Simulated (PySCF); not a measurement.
## Geometry relaxation, with input and output: Al4P4H8

System: Al4P4H8.
Method: PBE0-D3(BJ)/def2-SVP geometry optimisation, gas phase (PySCF 2.14.0).

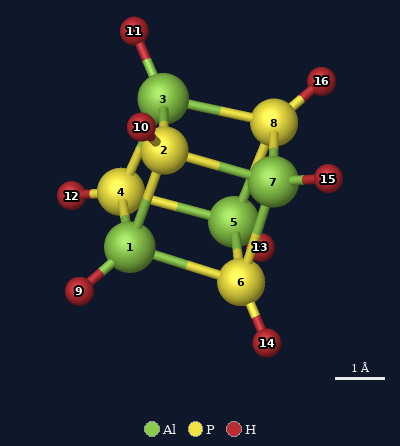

Fig. 1: The input geometry (ball-and-stick view, seen at a tilt; atoms are numbered from 1 in the order of the input). Sticks mark near contacts. Bond lengths as drawn: Al–H 1.48 to 1.54 Å, Al–P 2.39 to 2.45 Å and H–P 1.37 to 1.39 Å.

### Input file
```
{"job": {"xc": "PBE0", "basis": "def2-SVP", "d3": "d3bj", "grid": 2, "kind": "geom", "shake": 0.01}, "charge": 0, "multiplicity": 1}
Al     0.778375    -1.768601    -0.671390
P      1.952446     0.342316    -0.849917
Al     1.200471     0.761256     1.406091
P      0.197347    -1.395229     1.637030
Al    -1.830425    -0.330564     0.783866
P     -1.313649    -0.811100    -1.515544
Al    -0.142395     1.302357    -1.533794
P     -0.797193     1.873556     0.715275
H      1.327143    -3.049425    -1.170796
H      3.200255     0.557862    -1.385178
H      2.122215     1.336463     2.496410
H      0.277861    -2.283417     2.694361
H     -3.230418    -0.555988     1.387655
H     -2.157985    -1.336432    -2.470048
H     -0.269005     2.272523    -2.691158
H     -1.326494     3.073108     1.189281
```

The first line tells a small driver script what to run in PySCF; the rest is the geometry in Å.

Hardware: 1 CPU thread, shared host.

Launch command:
```bash
OMP_NUM_THREADS=1 python <driver script> task.json out
```

### The program's output
```
step   0  E = -2338.46122538  max force = 0.030914
step   1  E = -2338.48034795  max force = 0.004502
step   2  E = -2338.48045609  max force = 0.001047
step   3  E = -2338.48047922  max force = 0.000474
step   4  E = -2338.48048577  max force = 0.000480
step   5  E = -2338.48049226  max force = 0.000218
optimisation converged
```

### Trajectory as extended XYZ (Å, eV, eV/Å), 6 frames, from step=0 to step=5
```
16
Properties=species:S:1:pos:R:3:forces:R:3 step=0 energy=-63632.77110
Al    0.7784   -1.7686   -0.6714   -0.5117   0.9659   0.2456
P     1.9525    0.3423   -0.8499   -1.5897  -0.3854   0.6788
Al    1.2005    0.7613    1.4061    0.3365   0.1537   0.2240
P     0.1973   -1.3952    1.6370   -0.4024   0.8920  -1.2334
Al   -1.8304   -0.3306    0.7839    0.0549   0.0313   0.0790
P    -1.3136   -0.8111   -1.5155    1.2310   0.5097   1.2491
Al   -0.1424    1.3024   -1.5338   -0.0577  -0.1432   0.1138
P    -0.7972    1.8736    0.7153    0.2753  -1.1737  -0.4587
H     1.3271   -3.0494   -1.1708    0.6491  -1.5064  -0.5950
H     3.2003    0.5579   -1.3852    0.8154   0.1625  -0.3395
H     2.1222    1.3365    2.4964    0.4391   0.2749   0.4815
H     0.2779   -2.2834    2.6944    0.0456  -0.4195   0.5298
H    -3.2304   -0.5560    1.3877   -0.5784  -0.1176   0.2840
H    -2.1580   -1.3364   -2.4701   -0.4934  -0.2956  -0.5640
H    -0.2690    2.2725   -2.6912   -0.0746   0.7095  -0.8304
H    -1.3265    3.0731    1.1893   -0.1390   0.3418   0.1354
16
Properties=species:S:1:pos:R:3:forces:R:3 step=1 energy=-63633.29145
Al    0.8022   -1.8400   -0.7042   -0.1157   0.2315   0.0517
P     1.8758    0.3316   -0.8107    0.0218  -0.0502  -0.0188
Al    1.2703    0.8037    1.4831    0.1068   0.0408   0.0664
P     0.1712   -1.3400    1.5761   -0.0921  -0.0603   0.0145
Al   -1.9055   -0.3387    0.8257    0.0093   0.0339   0.0281
P    -1.2533   -0.7882   -1.4550    0.0361  -0.0581  -0.0034
Al   -0.1573    1.3617   -1.6117   -0.0244   0.0098   0.0067
P    -0.7728    1.8017    0.6875   -0.0703  -0.0232  -0.0209
H     1.3832   -3.1973   -1.2340    0.0838  -0.1711  -0.0646
H     3.1626    0.5570   -1.3568   -0.0097   0.0046  -0.0014
H     2.2241    1.3974    2.6012   -0.0046  -0.0007  -0.0212
H     0.2491   -2.2481    2.6603    0.0122   0.0175  -0.0140
H    -3.3421   -0.5762    1.4504    0.0164  -0.0119  -0.0003
H    -2.1177   -1.3303   -2.4377    0.0168   0.0199   0.0127
H    -0.2886    2.3744   -2.8181    0.0089   0.0278  -0.0267
H    -1.3123    3.0202    1.1660    0.0046  -0.0103  -0.0089
16
Properties=species:S:1:pos:R:3:forces:R:3 step=2 energy=-63633.29439
Al    0.8002   -1.8358   -0.7018   -0.0381   0.0538   0.0009
P     1.8763    0.3310   -0.8127    0.0084  -0.0209   0.0023
Al    1.2746    0.8053    1.4835    0.0496   0.0127   0.0274
P     0.1664   -1.3395    1.5790   -0.0537  -0.0149   0.0003
Al   -1.9073   -0.3384    0.8284    0.0105   0.0272   0.0128
P    -1.2520   -0.7891   -1.4532    0.0191  -0.0234   0.0079
Al   -0.1584    1.3629   -1.6124   -0.0216   0.0135  -0.0067
P    -0.7758    1.7999    0.6868   -0.0297  -0.0272  -0.0152
H     1.3874   -3.2027   -1.2345    0.0233  -0.0332  -0.0091
H     3.1619    0.5559   -1.3609   -0.0024   0.0018  -0.0016
H     2.2304    1.4001    2.5975    0.0012   0.0040  -0.0094
H     0.2457   -2.2469    2.6625    0.0163   0.0016  -0.0016
H    -3.3424   -0.5786    1.4531    0.0038  -0.0108   0.0015
H    -2.1143   -1.3308   -2.4362    0.0027   0.0054  -0.0046
H    -0.2881    2.3775   -2.8205    0.0097   0.0059  -0.0016
H    -1.3160    3.0179    1.1636    0.0010   0.0044  -0.0033
16
Properties=species:S:1:pos:R:3:forces:R:3 step=3 energy=-63633.29502
Al    0.7980   -1.8337   -0.7000    0.0005  -0.0196  -0.0131
P     1.8758    0.3300   -0.8135    0.0048   0.0009   0.0062
Al    1.2779    0.8072    1.4834    0.0111  -0.0059   0.0026
P     0.1633   -1.3380    1.5812   -0.0244   0.0063   0.0010
Al   -1.9087   -0.3381    0.8307    0.0028   0.0163   0.0041
P    -1.2520   -0.7907   -1.4520   -0.0006  -0.0036   0.0065
Al   -0.1601    1.3629   -1.6135   -0.0123   0.0041  -0.0055
P    -0.7782    1.7980    0.6853   -0.0057  -0.0127  -0.0028
H     1.3896   -3.2039   -1.2324   -0.0005   0.0156   0.0106
H     3.1608    0.5543   -1.3631    0.0001  -0.0002  -0.0027
H     2.2361    1.4044    2.5933    0.0013   0.0055  -0.0029
H     0.2470   -2.2451    2.6644    0.0140  -0.0031  -0.0008
H    -3.3428   -0.5816    1.4562    0.0000  -0.0078   0.0002
H    -2.1128   -1.3324   -2.4361    0.0009   0.0007  -0.0050
H    -0.2868    2.3784   -2.8220    0.0073  -0.0005   0.0044
H    -1.3184    3.0170    1.1601    0.0008   0.0041  -0.0029
16
Properties=species:S:1:pos:R:3:forces:R:3 step=4 energy=-63633.29520
Al    0.7972   -1.8335   -0.6987    0.0066  -0.0247  -0.0101
P     1.8753    0.3293   -0.8142    0.0052   0.0072   0.0040
Al    1.2792    0.8086    1.4823   -0.0021  -0.0112  -0.0052
P     0.1620   -1.3364    1.5823   -0.0111   0.0106   0.0034
Al   -1.9101   -0.3375    0.8325   -0.0009   0.0084  -0.0001
P    -1.2528   -0.7923   -1.4506   -0.0066   0.0023   0.0046
Al   -0.1615    1.3619   -1.6142   -0.0061  -0.0034  -0.0028
P    -0.7797    1.7972    0.6841    0.0021  -0.0039   0.0038
H     1.3913   -3.2036   -1.2289   -0.0036   0.0165   0.0107
H     3.1598    0.5533   -1.3649   -0.0006  -0.0006  -0.0026
H     2.2389    1.4082    2.5895    0.0000   0.0049  -0.0004
H     0.2502   -2.2434    2.6653    0.0110  -0.0030  -0.0012
H    -3.3436   -0.5836    1.4586   -0.0002  -0.0051  -0.0008
H    -2.1126   -1.3343   -2.4355    0.0008  -0.0001  -0.0035
H    -0.2858    2.3776   -2.8226    0.0044  -0.0005   0.0030
H    -1.3193    3.0172    1.1570    0.0011   0.0025  -0.0029
16
Properties=species:S:1:pos:R:3:forces:R:3 step=5 energy=-63633.29538
Al    0.7964   -1.8338   -0.6960    0.0064  -0.0111  -0.0020
P     1.8745    0.3286   -0.8159    0.0041   0.0090   0.0007
Al    1.2805    0.8109    1.4797   -0.0105  -0.0112  -0.0096
P     0.1608   -1.3332    1.5846    0.0020   0.0105   0.0050
Al   -1.9123   -0.3368    0.8354   -0.0042  -0.0013  -0.0036
P    -1.2547   -0.7953   -1.4480   -0.0080   0.0052   0.0024
Al   -0.1639    1.3592   -1.6156    0.0019  -0.0100   0.0003
P    -0.7817    1.7964    0.6821    0.0071   0.0043   0.0087
H     1.3943   -3.2031   -1.2214   -0.0027   0.0045   0.0049
H     3.1582    0.5523   -1.3689   -0.0013  -0.0005  -0.0025
H     2.2419    1.4152    2.5830   -0.0023   0.0029   0.0018
H     0.2574   -2.2398    2.6673    0.0058  -0.0015  -0.0020
H    -3.3448   -0.5868    1.4621   -0.0002  -0.0010  -0.0014
H    -2.1132   -1.3382   -2.4337    0.0010  -0.0003  -0.0002
H    -0.2847    2.3747   -2.8242   -0.0003   0.0003  -0.0001
H    -1.3201    3.0184    1.1516    0.0013   0.0005  -0.0023
```

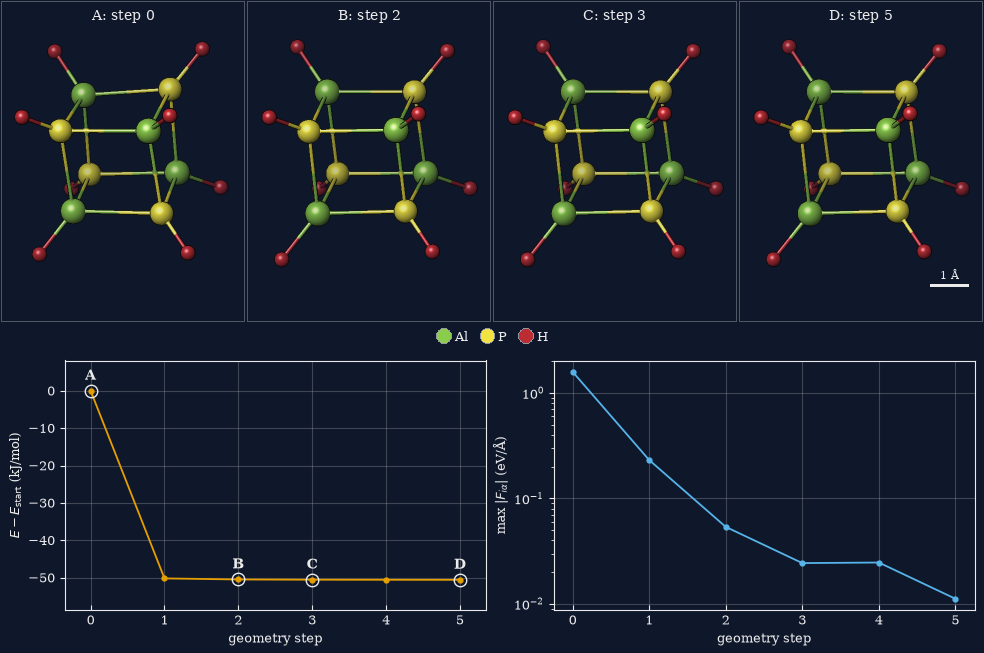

Fig. 2: Frames of the relaxation (ball-and-stick view, seen at a tilt) above the curves, on which the letters mark them (steps are counted from 0).

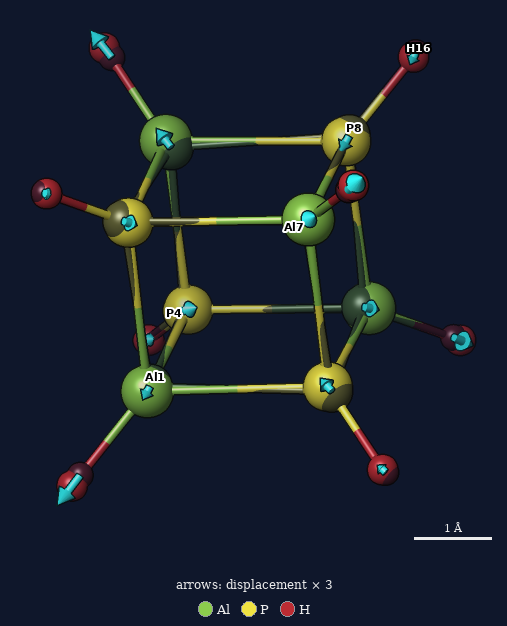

Fig. 3: Start (faint) and end (solid) with the displacements as teal arrows, magnified 3 times (ball-and-stick view, seen at a tilt). The two geometries are laid on each other by the best rigid fit. The largest move after the best rigid fit is that of H9, 0.18 Å. Largest moves by element: H 0.18 Å, Al 0.12 Å, P 0.09 Å. Distances before and after: Al1–H9 1.480 → 1.584 Å, Al7–H15 1.516 → 1.583 Å, Al3–H11 1.539 → 1.583 Å, P2–H10 1.375 → 1.416 Å. Among the angles that change: P4–Al3–P8 95.6° → 88.9°, Al3–P4–Al5 85.5° → 91.0°, Al1–P4–Al5 86.2° → 91.1°. After 5 geometry steps the energy has fallen by 50.6 kJ/mol. The largest force component goes from 1.6 to 0.011 eV/Å. (Atoms are counted from 1 in the order of the input.)

### Summary

| quantity | value |
| --- | --- |
| outcome | converged |
| total energy | −2338.480492 hartree |
| dipole moment | 0.01 D |
| point group | Td |
| wall time | 2.7 min |
| peak memory | 1 GiB |

Hardware used: one thread of Arm Neoverse V2. The machine was shared with other jobs.
